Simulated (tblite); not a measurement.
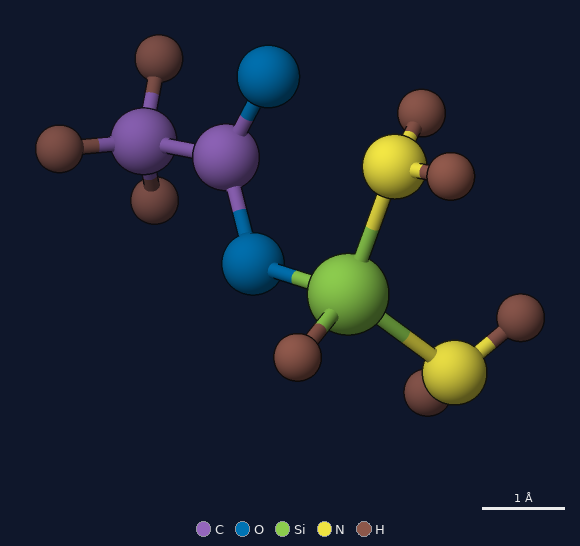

C₂H₈N₂O₂Si, before the relaxation. A ball-and-stick model, seen from a free direction.

Method: tblite, GFN2-xTB geometry optimisation, gas phase.

```xyz
15

C     2.6967   -0.0361   -0.3171
C     1.2309    0.2329   -0.5080
O     0.8263    1.3595   -0.9004
O     0.3685   -0.8046   -0.2168
Si   -1.3510   -0.6279   -0.3753
N    -2.0725   -0.9690    1.2272
N    -1.6370    1.0414   -0.9276
H     3.1543   -0.5442   -1.1639
H     2.9065   -0.6549    0.5928
H     3.1740    0.9512   -0.1434
H    -1.8858   -1.5634   -1.3790
H    -1.2951   -1.3476    1.8429
H    -2.3040   -0.0249    1.6529
H    -2.6453    1.2382   -1.0799
H    -1.1710    1.7573   -0.3376
```

### Predict the outcome.

Over 145 geometry steps the energy falls by 25.2 kcal/mol. H13 moves most after the best rigid fit: 1.03 Å. Largest moves by element: H 1.03 Å, O 0.97 Å, N 0.59 Å, Si 0.34 Å, C 0.22 Å. Among the contacts that change: Si5–N6 1.790 → 1.717 Å, O4–Si5 1.736 → 1.669 Å, Si5–N7 1.781 → 1.715 Å, C2–O4 1.380 → 1.315 Å. Among the angles between lasting bonds that change: Si5–N6–H13 106.1° → 118.0°, Si5–N6–H12 107.0° → 118.3°, N7–Si5–H11 109.0° → 116.8°. Among other motions, groups turn about O4–Si5 by about 45°.

History of the run:

| step | E − E(0), kcal/mol |
| --- | --- |
| 0 | 0.00 |
| 1 | -7.14 |
| 2 | -11.37 |
| 3 | -13.05 |
| 4 | -14.28 |
| 5 | -14.93 |
| 6 | -16.07 |
| 7 | -16.88 |
| 8 | -17.70 |
| 9 | -18.30 |
| 10 | -18.98 |
| 17 | -21.97 |
| 24 | -23.04 |
| 31 | -23.44 |
| 38 | -23.63 |
| 46 | -23.93 |
| 53 | -24.24 |
| 60 | -24.49 |
| 67 | -24.64 |
| 74 | -24.76 |
| 81 | -24.89 |
| 88 | -24.98 |
| 95 | -25.04 |
| 102 | -25.11 |
| 109 | -25.15 |
| 117 | -25.17 |
| 124 | -25.18 |
| 131 | -25.18 |
| 138 | -25.19 |
| 145 | -25.21 |

Final geometry:

```xyz
15

C     2.6880   -0.0147   -0.2547
C     1.2665    0.1855   -0.7182
O     0.9661    0.8256   -1.6941
O     0.3882   -0.4262    0.0459
Si   -1.2594   -0.3511   -0.2064
N    -1.8413   -0.8599    1.3262
N    -1.7123    1.2914   -0.4018
H     3.1378   -0.8060   -0.8521
H     2.7060   -0.3028    0.7914
H     3.2566    0.8971   -0.4147
H    -1.5272   -1.2511   -1.3351
H    -1.4085   -1.6580    1.7591
H    -2.8353   -0.8844    1.4687
H    -2.6830    1.5329   -0.5068
H    -1.1468    1.8296   -1.0405
```

The end point in the same view:

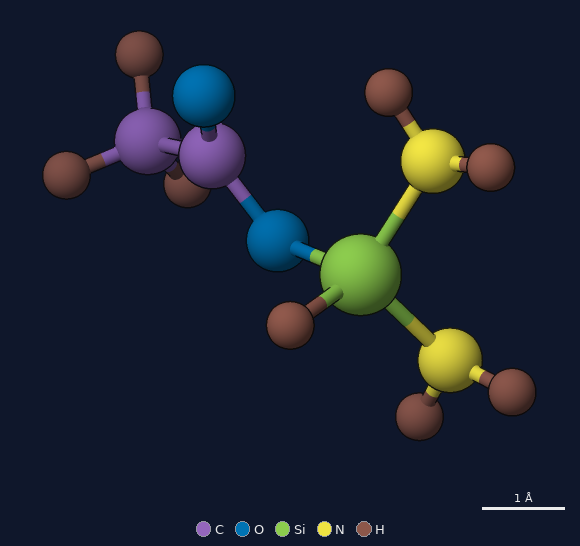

Time and hardware: the GFN2-xTB geometry optimisation behind this (15 atoms in its input) took 1.4 s of wall time on one thread of Arm Neoverse N1, with a peak memory of 0.18 GiB. The host was shared with other jobs.
